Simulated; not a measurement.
# A ladder of settings on generalised stacking fault on (110) of a KCl-RbCl solid solution (80 atoms), part 2 of 3

One fixed geometry of generalised stacking fault on (110) of a KCl-RbCl solid solution (80 atoms) is solved on a ladder of settings. A setting counts as converged where the r.m.s. difference of forces stays under 1 % of the r.m.s. force.

Kohn-Sham DFT, PBE, PAW (set soft_2), plane waves.

The cell: 13 Rb, 40 Cl and 27 K. The host structure and its lattice constant were typed by rule, without a check against the phase diagram.

So far. Step 3 (Γ point alone): Forces differ from the reference by 7.4 meV/Å r.m.s., 2.9 % of their size, over a tolerance of 1 %; the energy by +42 meV/atom, the pressure by +0.58 GPa and the gap by -0.029 eV. The setting is coarser than the default on purpose. Step 4 (Support functions medium): Forces differ from the reference by 0.28 meV/Å r.m.s., 0.11 % of their size, well within a tolerance of 1 %; the energy by -0.21 meV/atom.

## Step 5: Dispersion D3(BJ)

Semilocal functionals miss long-range dispersion, so a term for it is added. Such a term doesn't depend on the density, so the levels stay.

This step: Kohn-Sham DFT, PBE+D3(BJ), PAW (set soft_2), plane waves.

input.yaml

```yaml
crystal:
  lattice:
    - [7.3394, 0.0, 0.0]
    - [0.0, 10.37948, 0.0]
    - [2.14068, 0.0, 26.0487]
  atoms:
    [... the 80 atom lines of step 2 ...]
kpoints:
  mp_grid: { grid: [2, 1, 1] }
hamiltonian:
  xc: pbe
  dispersion: d3bj
scf:
  occupations: { method: gaussian, width: 0.05 }
output:
  forces: true
  stress: true
  populations: intrinsic
  dos:
    method: { smearing: { sigma: 0.1 } }
    de: 0.1
    projected: { site_lists: { Cl: [Cl], K: [K], Rb: [Rb] } }
  eigenvalues: true
```

Run with:

```
> dft run input.yaml --threads 4 --pin off --max-ram 8192MiB --backend cpu --events-out ev --progress --plain --runs-dir out
```

Numbers of over 12 decimals in the logs are rounded to 6 here.

Log:

```text
[...]
Crystal: 80 atoms, lattice volume = 1984.368 Å³
Basis set: ecut = 420 eV, 38857 PW (Γ), exchange–correlation on 100×144×360 points (8 copies of the dense FFT grid, shifted against one another)
Bands: 400, of which v1, the nominal top of the filled ones, is band 320 counted from 1 (319 counted from 0)
Symmetry: 1 space group operations
[...]
k-points: 2
[...]
SCF iter   1: F=—  HF=-127340.661362 eV  |F-HF|=—  |Δ(HF+E_count)|=         —  Δρ=4.00e-4  dr2=1.08e-2  ethr=1.77e-3  ⟨swp⟩=12.5  Hψ=4758  notcnv=0  defer=47
[...]
SCF iter   6: F=—  HF=-127340.635578 eV  |F-HF|=—  |Δ(HF+E_count)|=   7.58e-7  Δρ=1.98e-6  dr2=1.22e-7  ethr=1.68e-10  ⟨swp⟩=2.0  Hψ=1217  notcnv=0  defer=54
SCF iter   7: F=-127340.635578 eV  HF=-127340.635578 eV  |F-HF|=8.00e-10  |Δ(HF+E_count)|=   8.06e-9  Δρ=7.14e-7  dr2=8.36e-9  ethr=1.56e-11  ⟨swp⟩=12.5  Hψ=4200  notcnv=0
SCF 1 converged in 7 iterations: F = -127340.635578 eV  dr2 = 8.36e-9
[...]
SCF converged after 7 iterations
Free energy (F): -127340.635578 eV
[...]
Internal energy: -127340.635578 eV  (E = F + TS)
E sigma→0 (E₀):  -127340.635578 eV
Fermi energy:    6.421015 eV
[...]
Σ components = -127340.635578   (vs F -127340.635578, Δ=0.00e0)
--- Forces (eV/Å), atoms counted from 1 ---
  atom   1  Rb    -0.10812983    -0.02424873    -1.10965411
  atom   2  Cl    -0.06742990    -0.15789891     0.57593128
  atom   3  K     -0.11723529     0.00164250    -0.84445959
  atom   4  Cl     0.34239504    -0.13097528     1.09982786
[...]
atom  80  Cl    -0.13880590    -0.18159453    -0.61836025
  max |Σ_I F_I| component: 1.78e-5 eV/Å
--- Stress (GPa, compression-positive) ---
        3.565614       0.007779       0.209278
        0.007779       3.075024      -0.002889
        0.209278      -0.002889       4.819113
  P = ⅓ Tr σ = 3.8199 GPa (38.199 kbar)
--- Band table (eV) ---
[...]
--- intrinsic populations: 80 sites ---
  site symbol       q [e]
     0     Rb      8.1958
     1     Cl      7.7728
     2      K      8.2390
[...]
79     Cl      7.7737
  spilling = 0.000000 (of n_electrons = 640.000000)
```

It took 3.2 min on 4 threads of Arm Neoverse N1, shared host; peak memory 6.6 GiB; 9.4 min of CPU time.

Forces differ from the reference by 1.5 meV/Å r.m.s., 0.60 % of their size; the pressure by -1.6 GPa.

## Step 6: All settings compared

Each row is set against the plane-wave reference (Kohn-Sham DFT, PBE, PAW (set soft_2), plane waves; r.m.s. force component 0.253 eV/Å). Energies are set beside the reference only for runs with its functional, potentials and electron count. Times are for 4 threads of Arm Neoverse N1, shared host. The reference's time includes the DOS, ELF and grids, which some other runs skip.

| run | Δ force, r.m.s. (meV/Å) | share of r.m.s. force (%) | Δ energy (meV/atom) | Δ pressure (GPa) | Δ gap (eV) | cycles | time | host memory (GiB) |
| --- | --- | --- | --- | --- | --- | --- | --- | --- |
| reference | - | - | - | - | - | 7 | 3.9 min | 6.6 |
| Γ point alone | 7.36 | 2.91 | 41.9 | 0.584 | -0.029 | 7 | 2.1 min | 2.3 |
| support functions medium | 0.284 | 0.112 | -0.214 | 0.0097 | 0 | 17 | 8.8 min | 2.4 |
| dispersion D3(BJ) | 1.52 | 0.599 | - | -1.61 | 0 | 7 | 3.2 min | 6.6 |

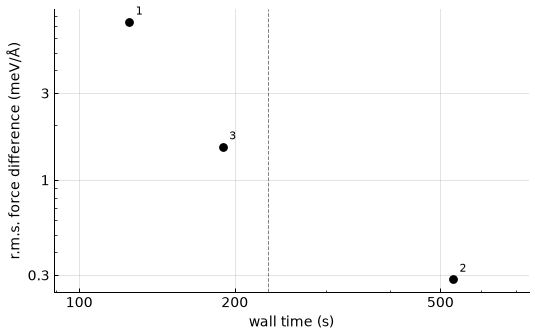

Force difference from the reference against wall time; the dashed line marks the reference's time. Points: 1 Γ point alone; 2 support functions medium; 3 dispersion D3(BJ).

## Step 7: What the reference run shows

The comparisons rest on this run, so its electronic structure is set out here.

Neighbours are counted within 3.62 Å (Cl-K), 3.77 Å (Cl-Rb).

Length of the force by element and coordination:

| element | coordination | atoms | mean length of the force (eV/Å) | spread | least | most |
| --- | --- | --- | --- | --- | --- | --- |
| Cl | all | 40 | 0.352 | 0.280 | 0.123 | 1.48 |
| Cl | 7 | 8 | 0.825 | 0.306 | 0.539 | 1.48 |
| Cl | 8 | 32 | 0.234 | 0.0669 | 0.123 | 0.360 |
| K | all | 27 | 0.220 | 0.328 | 0.0072 | 0.936 |
| K | 7 | 6 | 0.830 | 0.0664 | 0.756 | 0.936 |
| K | 8 | 21 | 0.0453 | 0.0208 | 0.0072 | 0.0887 |
| Rb | all | 13 | 0.232 | 0.427 | 0.0237 | 1.34 |
| Rb | 7 | 2 | 1.23 | 0.113 | 1.12 | 1.34 |
| Rb | 8 | 11 | 0.0513 | 0.0174 | 0.0237 | 0.0768 |

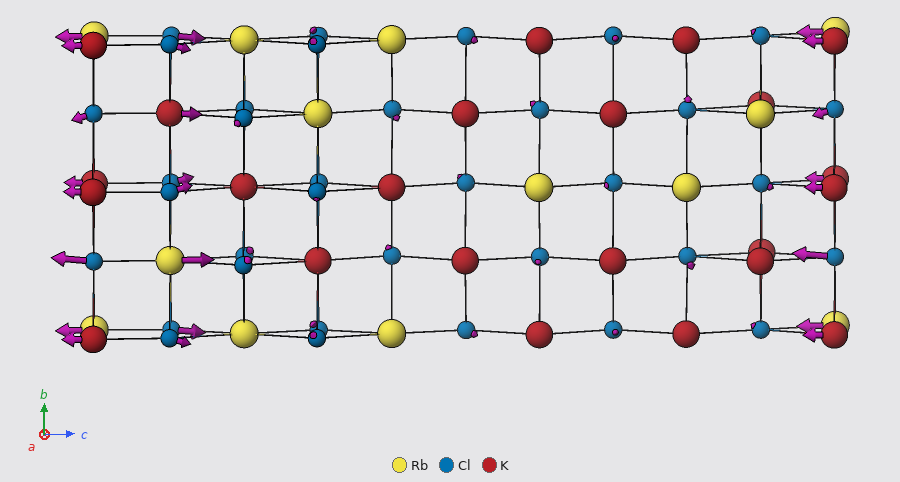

Forces as arrows; the longest in the cell is 1.48 eV/Å. Drawn is a slice 4 Å thick, seen along the normal of the bc plane.

Löwdin charges by element and coordination (they lack the spilled electrons, 0.035 e an atom on average):

| element | coordination | atoms | mean charge (e) | spread | least | most |
| --- | --- | --- | --- | --- | --- | --- |
| Cl | all | 40 | -0.699 | 7.0e-4 | -0.701 | -0.698 |
| Cl | 7 | 8 | -0.699 | 0.0011 | -0.701 | -0.698 |
| Cl | 8 | 32 | -0.699 | 6.0e-4 | -0.701 | -0.698 |
| K | all | 27 | 0.756 | 0.0066 | 0.742 | 0.767 |
| K | 7 | 6 | 0.762 | 0.0044 | 0.754 | 0.767 |
| K | 8 | 21 | 0.754 | 0.0062 | 0.742 | 0.763 |
| Rb | all | 13 | 0.797 | 0.0056 | 0.787 | 0.806 |
| Rb | 7 | 2 | 0.804 | 0.0018 | 0.802 | 0.806 |
| Rb | 8 | 11 | 0.796 | 0.0051 | 0.787 | 0.804 |

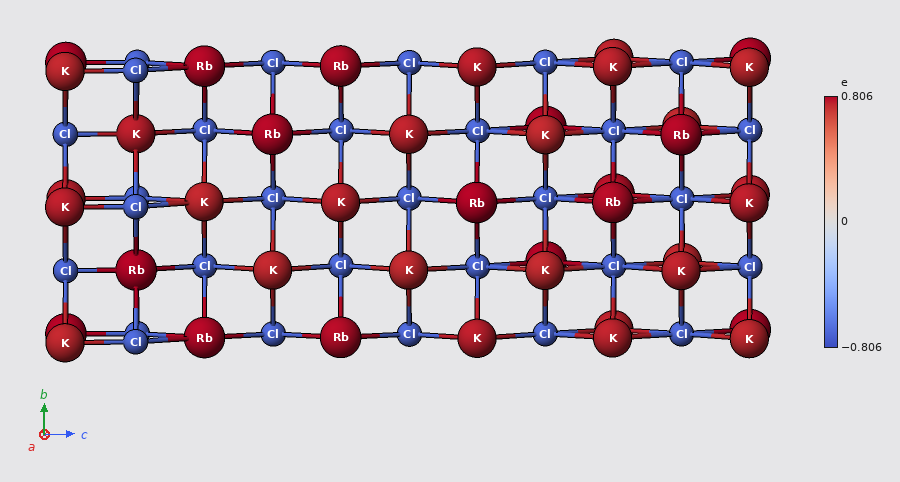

Atoms coloured by Löwdin charge. Drawn is a slice 4 Å thick, seen along the normal of the bc plane.

States in the cell by windows of 1 eV, zero at the Fermi level; the larger projections on atomic orbitals stand beside the total:

| from (eV) | to (eV) | total | Cl p | Cl s | Rb p | K p |
| --- | --- | --- | --- | --- | --- | --- |
| -18 | -17 | 0.0 | 0.0 | 0.0 | 0.0 | 0.0 |
| -17 | -16 | 0.4 | 0.0 | 0.3 | 0.0 | 0.1 |
| -16 | -15 | 78.7 | 0.2 | 66.0 | 0.8 | 6.6 |
| -15 | -14 | 84.5 | 0.7 | 3.1 | 0.2 | 80.4 |
| -14 | -13 | 78.5 | 0.4 | 4.9 | 0.1 | 73.0 |
| -13 | -12 | 0.0 | 0.0 | 0.0 | 0.0 | 0.0 |
| -12 | -11 | 50.4 | 1.2 | 0.7 | 48.1 | 0.2 |
| -11 | -10 | 27.6 | 0.5 | 0.4 | 26.6 | 0.1 |
| -10 | -6 | 0.0 | 0.0 | 0.0 | 0.0 | 0.0 |
| -6 | -5 | 0.2 | 0.2 | 0.0 | 0.0 | 0.0 |
| -5 | -4 | 74.4 | 68.9 | 0.2 | 0.6 | 0.6 |
| -4 | -3 | 138.4 | 133.2 | 0.3 | 1.2 | 0.7 |
| -3 | -2 | 26.9 | 26.5 | 0.0 | 0.1 | 0.0 |
| -2 | 2 | 0.0 | 0.0 | 0.0 | 0.0 | 0.0 |
| 2 | 3 | 1.0 | 0.0 | 0.2 | 0.0 | 0.0 |
| 3 | 4 | 16.0 | 0.2 | 0.5 | 0.0 | 0.0 |
| 4 | 5 | 61.1 | 1.5 | 1.5 | 0.1 | 0.1 |

The stored curve holds about 560 of the 640 electrons; the rest, give or take the few that broadening carries across the Fermi level, lie in deeper levels below its range.

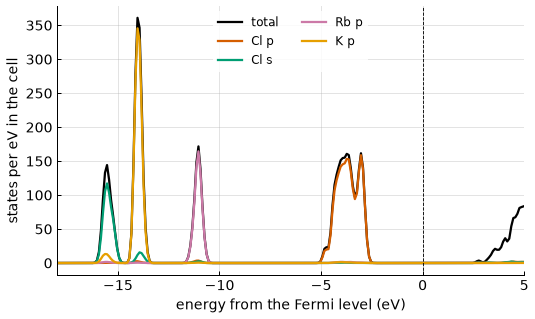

Total and projected density of states, with the broadening of the input.

The levels nearest the highest filled one (over half full), pooled over k-points and spins:

| level less the highest filled one (eV) | occupation |
| --- | --- |
| -0.104 | 2 |
| -0.0853 | 2 |
| -0.0321 | 2 |
| -0.031 | 2 |
| -0.015 | 2 |
| 0 | 2 |
| 5.52 | 0 |
| 5.96 | 0 |
| 6.09 | 0 |
| 6.18 | 0 |
| 6.26 | 0 |
| 6.29 | 0 |

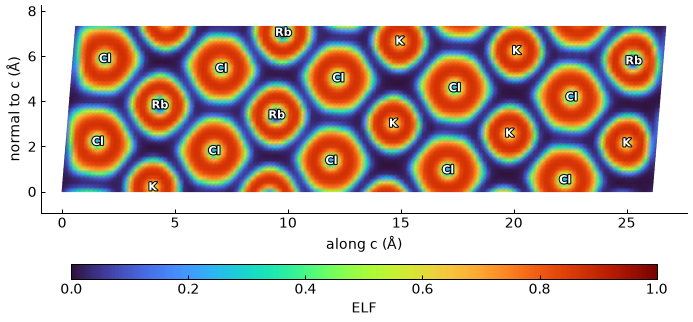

ELF in the ca plane at fractional y = 0.000, with atoms of Rb and Cl and K within 0.2 Å of it. It is the smooth field of the valence electrons, not physical close to the nuclei. The map starts off the cell's origin, so that atoms lie inside it.

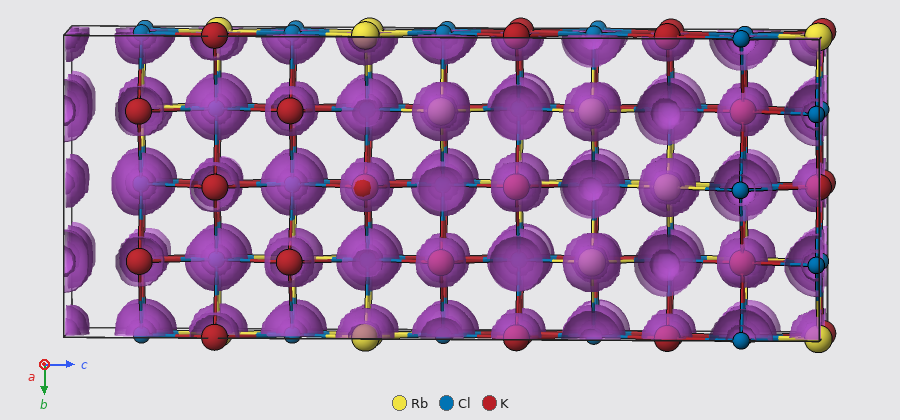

Surface of ELF = 0.81.

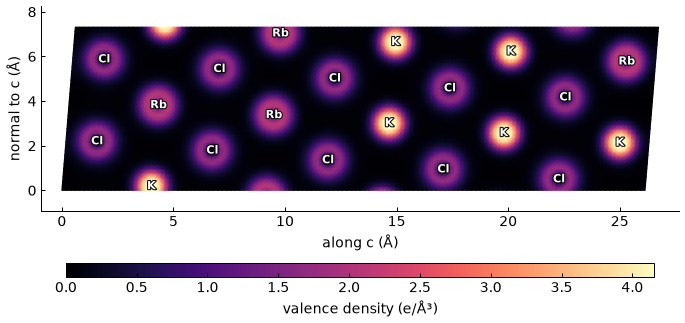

Valence density in the ca plane at fractional y = 0.000, with atoms of Rb and Cl and K within 0.2 Å of it. It is the smooth field of the valence electrons, not physical close to the nuclei. The map starts off the cell's origin, so that atoms lie inside it.

Forces differ by site in this geometry: Cl atoms with 7 neighbours bear 0.83 eV/Å on average, against 0.23 eV/Å for those with 8. Mean Löwdin charges: Cl -0.70, K +0.76, Rb +0.80 e (they miss 0.44 % of the electrons, so they add up to more than the cell's charge).

## Step 8: Distances and neighbours

These statistics describe the geometry on which the runs were made.

Density 3.00 g/cm³, 24.80 Å³ an atom.

g(r), total and by pair (bins of 0.2 Å):

| r (Å) | total | Cl-Cl | Cl-K | Cl-Rb | K-K | K-Rb | Rb-Rb |
| --- | --- | --- | --- | --- | --- | --- | --- |
| 2.60 | 0.07 | 0.00 | 0.20 | 0.00 | 0.00 | 0.00 | 0.00 |
| 2.80 | 0.20 | 0.00 | 0.39 | 0.41 | 0.00 | 0.00 | 0.00 |
| 3.00 | 0.00 | 0.00 | 0.00 | 0.00 | 0.00 | 0.00 | 0.00 |
| 3.20 | 7.42 | 0.00 | 14.78 | 15.02 | 0.00 | 0.00 | 0.00 |
| 3.40 | 0.00 | 0.00 | 0.00 | 0.00 | 0.00 | 0.00 | 0.00 |
| 3.60 | 4.05 | 8.05 | 0.00 | 0.00 | 7.90 | 8.50 | 7.60 |
| 3.80 | 0.05 | 0.14 | 0.00 | 0.00 | 0.00 | 0.16 | 0.00 |
| 4.00 | 0.24 | 0.48 | 0.00 | 0.00 | 0.67 | 0.28 | 0.57 |
| 4.20 | 0.08 | 0.05 | 0.16 | 0.00 | 0.12 | 0.00 | 0.00 |
| 4.40 | 0.24 | 0.37 | 0.08 | 0.16 | 0.35 | 0.48 | 0.00 |
| 4.60 | 0.00 | 0.00 | 0.00 | 0.00 | 0.00 | 0.00 | 0.00 |
| 4.80 | 0.09 | 0.00 | 0.19 | 0.13 | 0.00 | 0.00 | 0.00 |
| 5.00 | 0.00 | 0.00 | 0.00 | 0.00 | 0.00 | 0.00 | 0.00 |
| 5.20 | 3.96 | 7.90 | 0.00 | 0.00 | 7.66 | 8.21 | 8.02 |
| 5.40 | 0.06 | 0.10 | 0.00 | 0.00 | 0.22 | 0.07 | 0.00 |
| 5.60 | 0.11 | 0.25 | 0.00 | 0.00 | 0.21 | 0.14 | 0.31 |
| 5.80 | 0.31 | 0.15 | 0.49 | 0.40 | 0.20 | 0.21 | 0.00 |
| 6.00 | 4.81 | 0.00 | 9.27 | 10.33 | 0.00 | 0.00 | 0.00 |
| 6.20 | 0.95 | 0.00 | 2.12 | 1.46 | 0.00 | 0.00 | 0.00 |
| 6.40 | 1.85 | 3.71 | 0.00 | 0.00 | 3.11 | 4.89 | 1.39 |
| 6.60 | 0.00 | 0.00 | 0.00 | 0.00 | 0.00 | 0.00 | 0.00 |
| 6.80 | 0.26 | 0.02 | 0.57 | 0.40 | 0.00 | 0.00 | 0.00 |
| 7.00 | 0.18 | 0.14 | 0.25 | 0.12 | 0.23 | 0.09 | 0.20 |
| 7.20 | 0.14 | 0.02 | 0.27 | 0.24 | 0.00 | 0.00 | 0.00 |
| 7.40 | 1.03 | 2.04 | 0.01 | 0.00 | 2.37 | 1.33 | 3.65 |
| 7.60 | 0.18 | 0.29 | 0.06 | 0.05 | 0.38 | 0.31 | 0.00 |
| 7.80 | 0.25 | 0.38 | 0.13 | 0.15 | 0.47 | 0.22 | 0.46 |

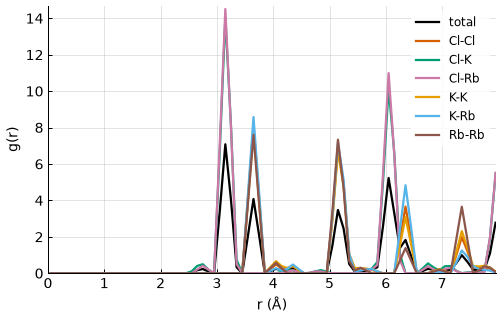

Pair distribution functions, lightly smoothed.

Bonds by pair of elements; cutoffs follow the first minimum of g(r), held within bounds set by covalent radii, and pairs that aren't listed don't count as bonded:

| pair A-B | cutoff (Å) | bonds | mean length (Å) | spread (Å) | shortest (Å) | B about A | A about B |
| --- | --- | --- | --- | --- | --- | --- | --- |
| Cl-K | 3.62 | 210 | 3.17 | 0.079 | 2.69 | 5.25 | 7.78 |
| Cl-Rb | 3.77 | 102 | 3.17 | 0.065 | 2.70 | 2.55 | 7.85 |

How many atoms have how many bonded neighbours:

| element | mean | 7 | 8 |
| --- | --- | --- | --- |
| Cl | 7.8 | 8 | 32 |
| K | 7.78 | 6 | 21 |
| Rb | 7.85 | 2 | 11 |

[end of part 2 of 3]

[Logs are printed without paths, hosts, clocks, repeated set-up lines and the standing remarks that a program may print on its own settings, such as how far it seeks lower states.]

[Hosts, paths, dates, database ids (printed as entryN), source tags and the programs' standing remarks are cut or masked in the printed files.]
